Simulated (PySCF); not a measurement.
**Geometry relaxation of CH₆O₃Si**

System: CH₆O₃Si, SMILES C[Si](O)(O)O.
Method: PBE0-D3(BJ)/def2-SVP geometry optimisation, gas phase (PySCF 2.14.0).

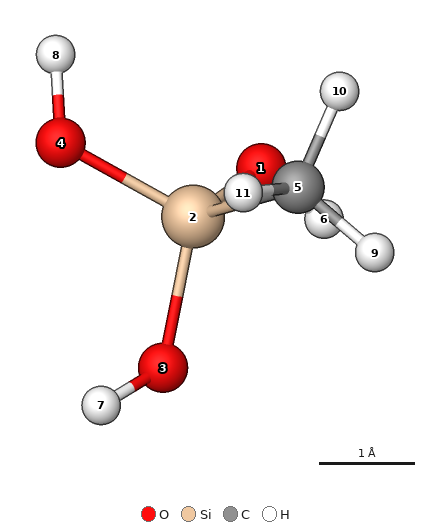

Fig. 1: The starting structure (ball-and-stick view, seen at a tilt; atoms are numbered from 1 in the order of the input). Bond lengths as drawn: C–H 1.06 to 1.10 Å, C–Si 1.90 Å, H–O 0.95 to 0.96 Å and O–Si 1.60 to 1.63 Å.

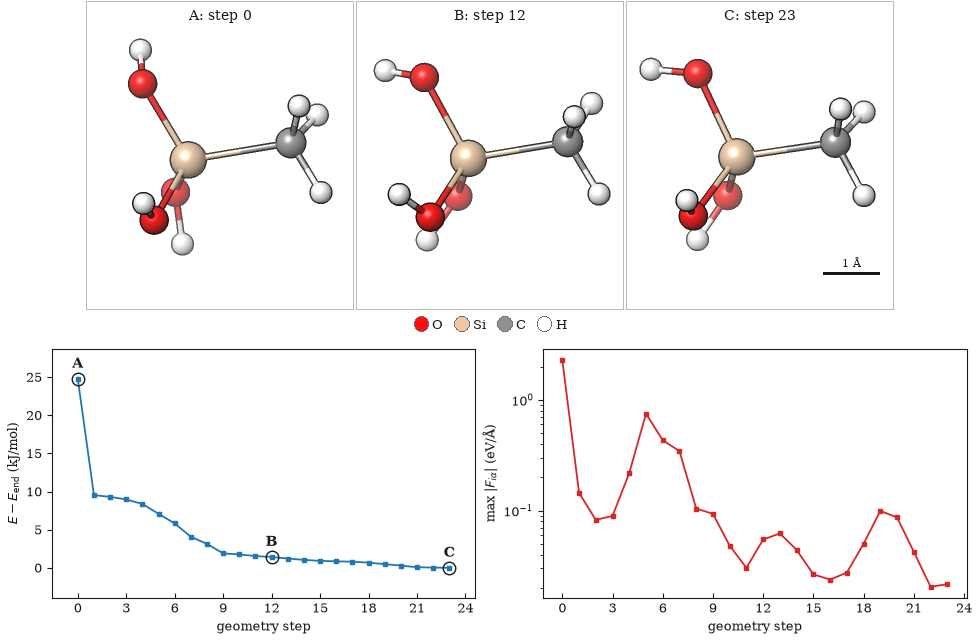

Fig. 2: Frames of the relaxation (ball-and-stick view, seen at a tilt) above the curves, on which the letters mark them (steps are counted from 0).

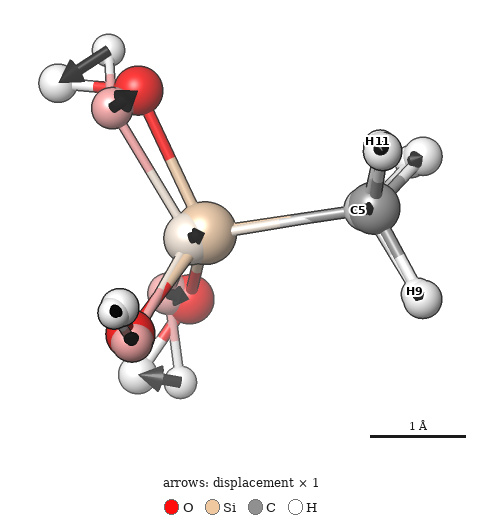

Fig. 3: Start (faint) and end (solid) with the displacements as black arrows, at true length (ball-and-stick view, seen at a tilt). The two geometries are laid on each other by the best rigid fit. The energy falls by 24.8 kJ/mol in 23 geometry steps. Largest force component: 2.3 eV/Å at the start, 0.022 eV/Å at the end. The largest move after the best rigid fit is that of H8, 0.64 Å. By element the largest moves are H 0.64 Å, O 0.38 Å, Si 0.18 Å, C 0.10 Å. Among the contacts that change: O1–Si2 1.599 → 1.657 Å, Si2–C5 1.901 → 1.849 Å, C5–H9 1.062 → 1.100 Å, Si2–O3 1.634 → 1.666 Å. Among the angles that change: Si2–O1–H6 121.5° → 114.2°, O4–Si2–C5 110.2° → 105.9°, O1–Si2–O3 107.3° → 103.5°. (Atoms are counted from 1 in the order of the input.)

The input and output of the run follow.

Input:
```
{"job": {"xc": "PBE0", "basis": "def2-SVP", "d3": "d3bj", "grid": 2, "kind": "geom", "shake": 0.01}, "charge": 0, "multiplicity": 1}
O     -1.012537     1.340599    -0.698592
Si    -0.460384    -0.041156    -0.113480
O     -0.708584    -1.186194    -1.252359
O     -1.315521    -0.428958     1.188040
C      1.381450     0.106809     0.332179
H     -0.874036     1.587509    -1.617697
H     -0.687357    -2.099799    -0.977283
H     -1.584836     0.259329     1.797764
H      2.013340     0.097674    -0.521317
H      1.588136     1.039159     0.876997
H      1.693015    -0.703471     0.996048
```

The first line tells a small driver script what to run in PySCF; the rest is the geometry in Å.

Run as:
```bash
OMP_NUM_THREADS=1 python <driver script> task.json out
```

Log:
```
step   0  E = -556.32755347  max force = 0.044769
step   1  E = -556.33336156  max force = 0.002818
step   2  E = -556.33345114  max force = 0.001600
step   3  E = -556.33357773  max force = 0.001741
step   4  E = -556.33380470  max force = 0.004243
step   5  E = -556.33429476  max force = 0.014591
step   6  E = -556.33477668  max force = 0.008413
step   7  E = -556.33544156  max force = 0.006698
step   8  E = -556.33579735  max force = 0.002030
step   9  E = -556.33627051  max force = 0.001814
step  10  E = -556.33632341  max force = 0.000935
step  11  E = -556.33640404  max force = 0.000592
step  12  E = -556.33644940  max force = 0.001066
step  13  E = -556.33652794  max force = 0.001207
step  14  E = -556.33659501  max force = 0.000859
step  15  E = -556.33664544  max force = 0.000515
step  16  E = -556.33666665  max force = 0.000464
step  17  E = -556.33668632  max force = 0.000535
step  18  E = -556.33673221  max force = 0.000975
step  19  E = -556.33680805  max force = 0.001932
step  20  E = -556.33687868  max force = 0.001683
step  21  E = -556.33696288  max force = 0.000825
step  22  E = -556.33697810  max force = 0.000399
step  23  E = -556.33699171  max force = 0.000419
optimisation converged
```

Trajectory as extended XYZ (Å, eV, eV/Å), 9 of the 24 frames kept, from step=0 to step=23:
```
11
Properties=species:S:1:pos:R:3:forces:R:3 step=0 energy=-15138.44381
O    -1.0125    1.3406   -0.6986   -0.6768   1.8487  -0.8605
Si   -0.4604   -0.0412   -0.1135    2.3021  -0.6026  -0.1289
O    -0.7086   -1.1862   -1.2524   -0.0428  -0.3215  -0.5712
O    -1.3155   -0.4290    1.1880   -0.9335  -0.4376   1.4418
C     1.3815    0.1068    0.3322   -1.3544   0.1144   0.9335
H    -0.8740    1.5875   -1.6177   -0.0227  -0.0753   0.1676
H    -0.6874   -2.0998   -0.9773    0.0052  -0.3168   0.0537
H    -1.5848    0.2593    1.7978   -0.0368   0.0247   0.0530
H     2.0133    0.0977   -0.5213    0.8117  -0.0490  -1.2299
H     1.5881    1.0392    0.8770   -0.1067   0.1229   0.0271
H     1.6930   -0.7035    0.9960    0.0548  -0.3081   0.1137
11
Properties=species:S:1:pos:R:3:forces:R:3 step=3 energy=-15138.60774
O    -0.9714    1.3813   -0.6742    0.0440   0.0244  -0.0654
Si   -0.4034   -0.0555   -0.0767   -0.0895   0.0713  -0.0145
O    -0.6548   -1.2086   -1.2365    0.0324  -0.0271  -0.0409
O    -1.3107   -0.4467    1.2521    0.0349   0.0264   0.0551
C     1.3956    0.0678    0.3651   -0.0195  -0.0023   0.0444
H    -0.8830    1.5289   -1.6208   -0.0367  -0.0319   0.0787
H    -0.6847   -2.1240   -0.9486   -0.0219  -0.0226   0.0015
H    -1.6521    0.2826    1.7768   -0.0215  -0.0229  -0.0386
H     2.0184    0.1091   -0.5407    0.0334   0.0165  -0.0060
H     1.5919    0.9742    0.9601    0.0083  -0.0375  -0.0080
H     1.7091   -0.8048    0.9589    0.0362   0.0057  -0.0063
11
Properties=species:S:1:pos:R:3:forces:R:3 step=6 energy=-15138.64036
O    -0.8981    1.3884   -0.6586    0.1225  -0.3213  -0.1535
Si   -0.3270   -0.0549   -0.0355   -0.3157   0.4326   0.0368
O    -0.5752   -1.1936   -1.2083    0.0795  -0.0939  -0.1959
O    -1.2442   -0.4338    1.2993    0.0996   0.1689   0.0022
C     1.4642    0.0986    0.3941   -0.2302  -0.1078   0.0675
H    -1.0726    1.3373   -1.6081   -0.0427   0.0597   0.2468
H    -0.7999   -2.0829   -0.9276   -0.0509  -0.0376   0.0354
H    -1.8645    0.2641    1.5395   -0.0003  -0.1320  -0.0269
H     2.0221    0.3349   -0.5212    0.1543   0.0286  -0.0017
H     1.6153    0.8980    1.1358    0.0725  -0.0357  -0.0446
H     1.8349   -0.8517    0.8059    0.1113   0.0386   0.0339
11
Properties=species:S:1:pos:R:3:forces:R:3 step=9 energy=-15138.68101
O    -0.8563    1.3893   -0.7021    0.0410   0.0413   0.0601
Si   -0.2901   -0.0275   -0.0521    0.0310  -0.0933  -0.0238
O    -0.5308   -1.2001   -1.2109   -0.0071   0.0346   0.0324
O    -1.1677   -0.3966    1.3093    0.0170   0.0101   0.0030
C     1.4949    0.1164    0.4076    0.0844   0.0335  -0.0275
H    -1.2607    1.2894   -1.5675   -0.0415  -0.0065  -0.0617
H    -0.8920   -2.0313   -0.8899    0.0066   0.0223  -0.0031
H    -1.9738    0.1178    1.4100   -0.0269  -0.0247  -0.0002
H     2.0992    0.4096   -0.4653   -0.0358  -0.0268   0.0018
H     1.6410    0.8757    1.1899   -0.0270   0.0194   0.0085
H     1.8910   -0.8382    0.7863   -0.0418  -0.0099   0.0105
11
Properties=species:S:1:pos:R:3:forces:R:3 step=12 energy=-15138.68588
O    -0.8362    1.4050   -0.7004   -0.0237   0.0181  -0.0266
Si   -0.2758   -0.0178   -0.0581   -0.0020   0.0154   0.0247
O    -0.5224   -1.1831   -1.2205   -0.0166   0.0047  -0.0384
O    -1.1391   -0.4093    1.3063    0.0118  -0.0085   0.0209
C     1.5049    0.1309    0.4107   -0.0548  -0.0226   0.0230
H    -1.2963    1.3094   -1.5402    0.0200  -0.0082   0.0333
H    -0.8994   -2.0050   -0.8955    0.0103  -0.0170  -0.0042
H    -2.0078   -0.0046    1.3809   -0.0011   0.0040  -0.0194
H     2.1176    0.3779   -0.4682    0.0189  -0.0019  -0.0080
H     1.6397    0.9186    1.1670    0.0169   0.0044  -0.0174
H     1.8698   -0.8174    0.8335    0.0202   0.0116   0.0122
11
Properties=species:S:1:pos:R:3:forces:R:3 step=14 energy=-15138.68984
O    -0.8427    1.4277   -0.6600   -0.0173   0.0033  -0.0175
Si   -0.2782   -0.0110   -0.0586   -0.0094   0.0229   0.0005
O    -0.5308   -1.1357   -1.2606   -0.0198   0.0057  -0.0159
O    -1.1240   -0.4518    1.3005   -0.0029  -0.0019   0.0441
C     1.4997    0.1359    0.4174   -0.0392  -0.0347   0.0247
H    -1.3070    1.3553   -1.4993    0.0088  -0.0117   0.0184
H    -0.8458   -1.9909   -0.9558    0.0177  -0.0133  -0.0101
H    -2.0240   -0.1219    1.3702    0.0024   0.0118  -0.0303
H     2.1311    0.2680   -0.4729    0.0188   0.0078  -0.0041
H     1.6466    0.9981    1.0851    0.0151  -0.0001  -0.0103
H     1.8300   -0.7692    0.9495    0.0257   0.0102   0.0004
11
Properties=species:S:1:pos:R:3:forces:R:3 step=17 energy=-15138.69233
O    -0.8594    1.4319   -0.6387    0.0138  -0.0169  -0.0003
Si   -0.2868   -0.0085   -0.0482    0.0063  -0.0058  -0.0052
O    -0.5407   -1.1062   -1.2761   -0.0275   0.0075   0.0109
O    -1.1349   -0.4552    1.3086    0.0040   0.0196  -0.0143
C     1.4930    0.1317    0.4280    0.0171   0.0098  -0.0077
H    -1.3149    1.3522   -1.4820   -0.0026   0.0071  -0.0091
H    -0.7636   -1.9999   -1.0025    0.0198  -0.0033   0.0040
H    -2.0420   -0.1373    1.3409   -0.0048  -0.0118   0.0093
H     2.1277    0.2077   -0.4676   -0.0076   0.0011   0.0038
H     1.6564    1.0302    1.0420   -0.0074  -0.0020   0.0097
H     1.8203   -0.7422    1.0111   -0.0111  -0.0054  -0.0011
11
Properties=species:S:1:pos:R:3:forces:R:3 step=20 energy=-15138.69756
O    -0.8747    1.4163   -0.7031   -0.0096   0.0394  -0.0045
Si   -0.3119    0.0066   -0.0415    0.0183  -0.0551   0.0614
O    -0.5787   -1.1157   -1.2424   -0.0296  -0.0093  -0.0212
O    -1.1624   -0.3611    1.3381    0.0155   0.0293  -0.0866
C     1.4662    0.1322    0.4527    0.0130   0.0304  -0.0173
H    -1.3161    1.3016   -1.5500    0.0184   0.0066  -0.0080
H    -0.4982   -2.0443   -1.0111    0.0120  -0.0011   0.0251
H    -2.0941   -0.1236    1.2967   -0.0025  -0.0283   0.0398
H     2.1146    0.1757   -0.4353   -0.0085   0.0009   0.0032
H     1.6356    1.0444    1.0447   -0.0108  -0.0043   0.0092
H     1.7747   -0.7277    1.0664   -0.0164  -0.0085  -0.0011
11
Properties=species:S:1:pos:R:3:forces:R:3 step=23 energy=-15138.70064
O    -0.8717    1.4129   -0.7414   -0.0175  -0.0150   0.0108
Si   -0.3205    0.0127   -0.0476   -0.0014   0.0216  -0.0143
O    -0.5903   -1.1365   -1.2236    0.0077  -0.0001   0.0063
O    -1.1629   -0.3307    1.3388   -0.0008   0.0029   0.0160
C     1.4534    0.1469    0.4576   -0.0075  -0.0173   0.0057
H    -1.2826    1.2912   -1.6025    0.0117   0.0015  -0.0012
H    -0.4342   -2.0516   -0.9754   -0.0040  -0.0004  -0.0072
H    -2.1113   -0.1762    1.3025    0.0000  -0.0025  -0.0104
H     2.1084    0.2221   -0.4228    0.0032   0.0060  -0.0013
H     1.6046    1.0418    1.0799    0.0010   0.0007  -0.0018
H     1.7620   -0.7282    1.0498    0.0075   0.0025  -0.0026
```

Key numbers:

| quantity | value |
| --- | --- |
| outcome | converged |
| total energy | −556.336992 hartree |
| dipole moment | 1.56 D |
| point group | C1 |
| hardware | 1 CPU thread, shared host |
| wall time | 2.5 min |
| peak memory | 0.56 GiB |

Hardware: one thread of Intel Xeon Platinum 8259CL. The machine was shared with other jobs.
